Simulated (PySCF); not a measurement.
**CH3NO (Nitrosomethane): levels of theory compared**

Wanted: a comparison of 6 runs (HF/STO-3G, HF/def2-SVP, B3LYP/6-31G*, B2PLYP/def2-SVP, PBE0/def2-SVP, B3LYP/6-31+G*) of CH3NO (Nitrosomethane). Input form: a Python script.

Program for the calculation: PySCF 2.14.0.

### Step 1. The molecule

CH3NO has 6 atoms, charge 0, and is taken as a singlet. As SMILES, `CN=O`. The shape is that of a PBE0-D4/def2-TZVP optimisation.

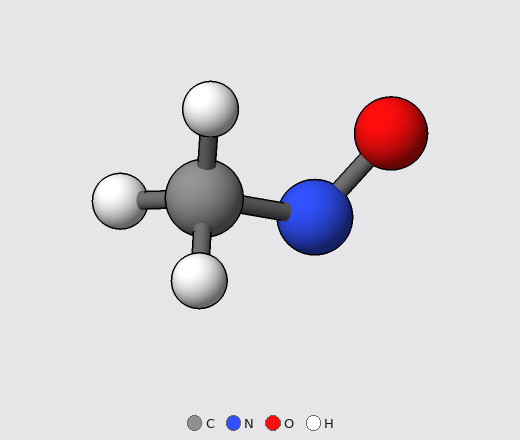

Viewed from a chosen angle; carbon grey, nitrogen blue, oxygen red, hydrogen white.

### Step 2. Energy and gradient at HF/STO-3G (run 1)

geometry.xyz

```xyz
6

C     -0.173320     0.295060    -0.257500
N     -0.093510    -0.930080     0.547430
O      0.960290    -1.089300     1.083500
H     -0.434830    -0.011430    -1.274170
H     -1.017200     0.873040     0.129410
H      0.758570     0.862730    -0.228690
```

input.py

```python
from pyscf import gto, scf

molecule = gto.Mole()
molecule.atom = 'geometry.xyz'
molecule.charge = 0
molecule.verbose = 3
molecule.max_memory = 1860
molecule.basis = 'sto-3g'
molecule.build()

mf = scf.RHF(molecule)
mf.conv_tol = 1e-10
mf.kernel()
if not mf.converged:
    mf = mf.newton().run(mf.mo_coeff, mf.mo_occ)

energy = mf.e_tot
print('E(%s) = %.9f' % ('HF', energy))
grad = mf.nuc_grad_method().kernel()
dip = mf.dip_moment()
pop, q = mf.mulliken_pop()
```

Launch:

```console
$ OMP_NUM_THREADS=1 python input.py
```

What it wrote:

```text
converged SCF energy = -166.646936977209
E(HF) = -166.646936977
--------------- RHF gradients ---------------
         x                y                z
0 C     0.0094960706    -0.0349061806     0.0259724216
1 N     0.0834813152     0.0322731871     0.0141779790
2 O    -0.0857995068     0.0109815093    -0.0424035483
3 H    -0.0049810155    -0.0041924393    -0.0015128745
4 H    -0.0060841849    -0.0025171999     0.0011297276
5 H     0.0038873214    -0.0016388766     0.0026362947
----------------------------------------------
Dipole moment(X, Y, Z, Debye): -0.19484,  1.45391, -0.99683
 ** Mulliken pop  **
pop of  0 C 1s            1.99223
pop of  0 C 2s            1.18689
pop of  0 C 2px           1.04083
pop of  0 C 2py           0.91880
pop of  0 C 2pz           0.99601
pop of  1 N 1s            1.99689
pop of  1 N 2s            1.66808
pop of  1 N 2px           1.21110
pop of  1 N 2py           1.19626
pop of  1 N 2pz           0.94861
pop of  2 O 1s            1.99839
pop of  2 O 2s            1.87073
pop of  2 O 2px           1.27617
pop of  2 O 2py           1.71938
pop of  2 O 2pz           1.23472
pop of  3 H 1s            0.91200
pop of  4 H 1s            0.91200
pop of  5 H 1s            0.92090
 ** Mulliken atomic charges  **
charge of    0C =     -0.13477
charge of    1N =     -0.02094
charge of    2O =     -0.09938
charge of    3H =      0.08800
charge of    4H =      0.08800
charge of    5H =      0.07910
```

Wall time 1 s (1 thread of Arm Neoverse V1, shared host); peak memory 0.12 GiB.

### Step 3. Energy and gradient at HF/def2-SVP (run 2)

run.py

```python
# Nitrosomethane
from pyscf import gto

mol = gto.Mole()
mol.atom = '''
C       -0.173320       0.295060      -0.257500
N       -0.093510      -0.930080       0.547430
O        0.960290      -1.089300       1.083500
H       -0.434830      -0.011430      -1.274170
H       -1.017200       0.873040       0.129410
H        0.758570       0.862730      -0.228690
'''
mol.max_memory = 1860
mol.verbose = 4
mol.basis = 'def2-svp'
mol.spin = 0
mol.build()

mf = mol.RHF()
mf.conv_tol = 1e-10
mf.kernel()
if not mf.converged:
    mf = mf.newton().run(mf.mo_coeff, mf.mo_occ)

etot = mf.e_tot
print(f'total energy: {etot:.8f} hartree')
grad = mf.nuc_grad_method().kernel()
dip = mf.dip_moment()
pop, q = mf.mulliken_pop()
```

Launch:

```console
$ OMP_NUM_THREADS=1 python run.py
```

What it wrote:

```text
PySCF version 2.14.0

[... 64 lines left out ...]
converged SCF energy = -168.696008066078
total energy: -168.69600807 hartree
[... 12 lines left out ...]
Dipole moment(X, Y, Z, Debye): -0.93865,  1.99283, -1.64402
[... 25 lines left out ...]
pop of  1 N 3dyz          0.01066
pop of  1 N 3dz^2         0.00931
pop of  1 N 3dxz          0.01579
pop of  1 N 3dx2-y2       0.02005
pop of  2 O 1s            1.99152
pop of  2 O 2s            1.10568
pop of  2 O 3s            0.76996
pop of  2 O 2px           0.87577
pop of  2 O 2py           1.07735
pop of  2 O 2pz           0.79656
pop of  2 O 3px           0.42668
pop of  2 O 3py           0.66909
pop of  2 O 3pz           0.53367
pop of  2 O 3dxy          0.00580
pop of  2 O 3dyz          0.00150
pop of  2 O 3dz^2         0.00485
pop of  2 O 3dxz          0.00940
pop of  2 O 3dx2-y2       0.00699
pop of  3 H 1s            0.74892
pop of  3 H 2s            0.16007
pop of  3 H 2px           0.00512
pop of  3 H 2py           0.00408
pop of  3 H 2pz           0.01675
pop of  4 H 1s            0.74895
pop of  4 H 2s            0.16007
pop of  4 H 2px           0.01298
pop of  4 H 2py           0.00717
pop of  4 H 2pz           0.00580
pop of  5 H 1s            0.75055
pop of  5 H 2s            0.16808
pop of  5 H 2px           0.01542
pop of  5 H 2py           0.00647
pop of  5 H 2pz           0.00300
 ** Mulliken atomic charges  **
charge of    0C =      0.08649
charge of    1N =      0.00177
charge of    2O =     -0.27482
charge of    3H =      0.06505
charge of    4H =      0.06503
charge of    5H =      0.05647
```

Run time: 1.8 s. Hardware: 1 thread of Arm Neoverse V1, shared host; peak memory 0.13 GiB.

Runs 3 to 4 aren't shown in full; the table further down has their settings and results.

### Step 4. Energy and forces at PBE0/def2-SVP (run 5)

run.py

```python
# Nitrosomethane
from pyscf import gto, dft

mol = gto.Mole()
mol.atom = '''
C     -0.327527     0.557583    -0.486604
N     -0.176708    -1.757596     1.034493
O      1.814685    -2.058479     2.047518
H     -0.821710    -0.021600    -2.407832
H     -1.922229     1.649806     0.244549
H      1.433490     1.630323    -0.432161
'''
mol.unit = 'bohr'
mol.charge = 0
mol.verbose = 4
mol.max_memory = 1860
mol.spin = 0
mol.basis = 'def2-svp'
mol.build()

mf = dft.RKS(mol, xc='pbe0')
mf.conv_tol = 1e-10
mf.grids.level = 5
mf.kernel()
if not mf.converged:
    mf = mf.newton().run(mf.mo_coeff, mf.mo_occ)

energy = mf.e_tot
print('E(%s) = %.9f' % ('PBE0', energy))
grad = mf.nuc_grad_method().kernel()
dip = mf.dip_moment()
pop, q = mf.mulliken_pop()
```

Launch:

```console
$ OMP_NUM_THREADS=1 python run.py
```

What it wrote:

```text
PySCF version 2.14.0

[... 73 lines left out ...]
converged SCF energy = -169.473655045544
[... 14 lines left out ...]
Dipole moment(X, Y, Z, Debye): -0.75938,  1.78346, -1.43815
[... 25 lines left out ...]
pop of  1 N 3dyz          0.00950
pop of  1 N 3dz^2         0.00856
pop of  1 N 3dxz          0.01380
pop of  1 N 3dx2-y2       0.01738
pop of  2 O 1s            1.98979
pop of  2 O 2s            1.11944
pop of  2 O 3s            0.75634
pop of  2 O 2px           0.88727
pop of  2 O 2py           1.07515
pop of  2 O 2pz           0.81437
pop of  2 O 3px           0.39386
pop of  2 O 3py           0.64447
pop of  2 O 3pz           0.48866
pop of  2 O 3dxy          0.00563
pop of  2 O 3dyz          0.00167
pop of  2 O 3dz^2         0.00430
pop of  2 O 3dxz          0.00792
pop of  2 O 3dx2-y2       0.00612
pop of  3 H 1s            0.73165
pop of  3 H 2s            0.17043
pop of  3 H 2px           0.00594
pop of  3 H 2py           0.00467
pop of  3 H 2pz           0.01388
pop of  4 H 1s            0.73167
pop of  4 H 2s            0.17044
pop of  4 H 2px           0.01129
pop of  4 H 2py           0.00688
pop of  4 H 2pz           0.00632
pop of  5 H 1s            0.73473
pop of  5 H 2s            0.19241
pop of  5 H 2px           0.01303
pop of  5 H 2py           0.00616
pop of  5 H 2pz           0.00386
 ** Mulliken atomic charges  **
charge of    0C =      0.02088
charge of    1N =     -0.02251
charge of    2O =     -0.19500
charge of    3H =      0.07343
charge of    4H =      0.07340
charge of    5H =      0.04980
```

It took 11 s on 1 thread of Arm Neoverse V1, shared host; peak memory 0.58 GiB.

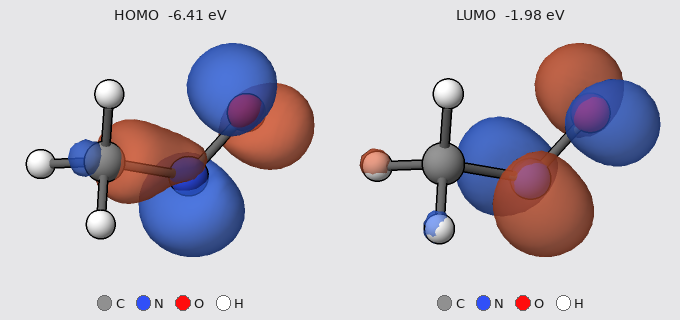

Frontier orbitals of this run, surfaces at ±0.2 Å^-3/2.

### Step 5. Energy and gradient at B3LYP/6-31+G(d) (spherical functions) (run 6)

job.py

```python
from pyscf import gto, dft

mol = gto.M(
    atom='''
C     -0.327527     0.557583    -0.486604
N     -0.176708    -1.757596     1.034493
O      1.814685    -2.058479     2.047518
H     -0.821710    -0.021600    -2.407832
H     -1.922229     1.649806     0.244549
H      1.433490     1.630323    -0.432161
''',
    charge=0,
    max_memory=1860,
    unit='bohr',
    basis='6-31+g*',
    verbose=3,
    spin=0,
)

calc0 = dft.RKS(mol, xc='b3lyp')
calc0.conv_tol = 1e-10
calc0.grids.level = 5
calc0.kernel()
if not calc0.converged:
    calc0 = calc0.newton().run(calc0.mo_coeff, calc0.mo_occ)

e_final = calc0.e_tot
print('E(%s) = %.9f' % ('B3LYP', e_final))
grad = calc0.nuc_grad_method().kernel()
calc0.analyze()
```

Launch:

```console
$ OMP_NUM_THREADS=1 python job.py
```

What it wrote:

```text
converged SCF energy = -169.801562480848
E(B3LYP) = -169.801562481
--------------- RKS gradients ---------------
         x                y                z
0 C     0.0018751725    -0.0046043621     0.0036869985
1 N     0.0247684732     0.0016683403     0.0091942064
2 O    -0.0265221289     0.0053339653    -0.0143336487
3 H     0.0002893676     0.0005089014     0.0023423310
4 H     0.0016344344    -0.0015354387    -0.0009051300
5 H    -0.0020459849    -0.0013718123     0.0000149040
----------------------------------------------
**** MO energy ****
MO #1   energy= -19.2254703760737  occ= 2
MO #2   energy= -14.4646502261372  occ= 2
MO #3   energy= -10.2211321305035  occ= 2
MO #4   energy= -1.18814321572726  occ= 2
MO #5   energy= -0.81367509213436  occ= 2
MO #6   energy= -0.630457796239805 occ= 2
MO #7   energy= -0.507540120999833 occ= 2
MO #8   energy= -0.500623451245038 occ= 2
MO #9   energy= -0.496352638676798 occ= 2
MO #10  energy= -0.412268539434028 occ= 2
MO #11  energy= -0.401188241421677 occ= 2
MO #12  energy= -0.239158879286242 occ= 2
MO #13  energy= -0.0962864287065832 occ= 0
MO #14  energy= 0.00756978971054112 occ= 0
MO #15  energy= 0.0340598837394754 occ= 0
MO #16  energy= 0.0462194304753313 occ= 0
MO #17  energy= 0.046708088129859  occ= 0
MO #18  energy= 0.0931780593054135 occ= 0
MO #19  energy= 0.127174407428382  occ= 0
MO #20  energy= 0.141145599153882  occ= 0
MO #21  energy= 0.146105461746004  occ= 0
MO #22  energy= 0.164355930977756  occ= 0
MO #23  energy= 0.190268329548676  occ= 0
MO #24  energy= 0.220132237044562  occ= 0
MO #25  energy= 0.225570146720212  occ= 0
MO #26  energy= 0.246880990213318  occ= 0
MO #27  energy= 0.266030916724127  occ= 0
MO #28  energy= 0.281830043945233  occ= 0
MO #29  energy= 0.360142163553935  occ= 0
MO #30  energy= 0.42246230542929   occ= 0
MO #31  energy= 0.61143358632116   occ= 0
MO #32  energy= 0.623783657677584  occ= 0
MO #33  energy= 0.673991577214303  occ= 0
MO #34  energy= 0.833302090525513  occ= 0
MO #35  energy= 0.857909406716382  occ= 0
MO #36  energy= 0.927453463861237  occ= 0
MO #37  energy= 0.927894987155508  occ= 0
MO #38  energy= 0.937026152984277  occ= 0
MO #39  energy= 1.02044802026053   occ= 0
MO #40  energy= 1.08492967525823   occ= 0
MO #41  energy= 1.15671946877818   occ= 0
MO #42  energy= 1.18855645065291   occ= 0
MO #43  energy= 1.24857735424678   occ= 0
MO #44  energy= 1.33106186514625   occ= 0
MO #45  energy= 1.37751816174409   occ= 0
MO #46  energy= 1.44516786960593   occ= 0
MO #47  energy= 1.52069423993307   occ= 0
MO #48  energy= 1.7294011917416    occ= 0
MO #49  energy= 1.78049701482912   occ= 0
MO #50  energy= 1.82069025157063   occ= 0
MO #51  energy= 1.9283433053849    occ= 0
MO #52  energy= 2.04671845825171   occ= 0
MO #53  energy= 2.13494532449399   occ= 0
MO #54  energy= 2.17843550342749   occ= 0
MO #55  energy= 2.29615791387076   occ= 0
MO #56  energy= 2.4120611809867    occ= 0
MO #57  energy= 2.58287863003579   occ= 0
MO #58  energy= 2.63987352411331   occ= 0
MO #59  energy= 2.83118186542462   occ= 0
MO #60  energy= 2.90959854448085   occ= 0
 ** Mulliken atomic charges  **
charge of    0C =     -0.24309
charge of    1N =      0.10849
charge of    2O =     -0.24752
charge of    3H =      0.13510
charge of    4H =      0.13507
charge of    5H =      0.11195
Dipole moment(X, Y, Z, Debye): -0.77588,  1.89837, -1.51725
```

It took 11 s on 1 thread of Arm Neoverse V1, shared host; peak memory 0.6 GiB.

### Step 6. All runs side by side

```csv
run,level,integration grid,task,energy (Eh),dipole moment (D),HOMO energy (eV),LUMO energy (eV),wall time
1,HF/STO-3G,–,gradient,-166.646937,1.77,-8.23,6.65,1 s
2,HF/def2-SVP,–,gradient,-168.696008,2.75,-10.91,3.03,1.8 s
3,B3LYP/6-31G* (spherical functions),5,gradient,-169.789818,2.34,-6.01,-2.10,9 s
4,B2PLYP/def2-SVP,5,energy,-169.499066,2.52,-8.11,-0.08,7.8 s
5,PBE0/def2-SVP,5,gradient,-169.473655,2.41,-6.41,-1.98,11 s
6,B3LYP/6-31+G* (spherical functions),5,gradient,-169.801562,2.55,-6.51,-2.62,11 s
```

### Step 7. Results

```
                       quantity          value
            run 6: total energy  -169.80156 Eh
           run 6: dipole moment         2.55 D
             run 6: HOMO energy       -6.51 eV
             run 6: LUMO energy       -2.62 eV
           run 6: HOMO–LUMO gap        3.89 eV
run 6: largest force on an atom     1.574 eV/Å
```

What this shows: The dipole moment (its size) runs from 1.77 D (HF/STO-3G) to 2.75 D (HF/def2-SVP). The HOMO–LUMO gap runs from 3.89 eV (B3LYP/6-31+G*) to 14.88 eV (HF/STO-3G). The two ends differ in method and basis. Totals of different functionals can't be ranked against each other. In run 1 the basis is minimal, so the values are rough. All runs together took 41 s, the longest 11 s.
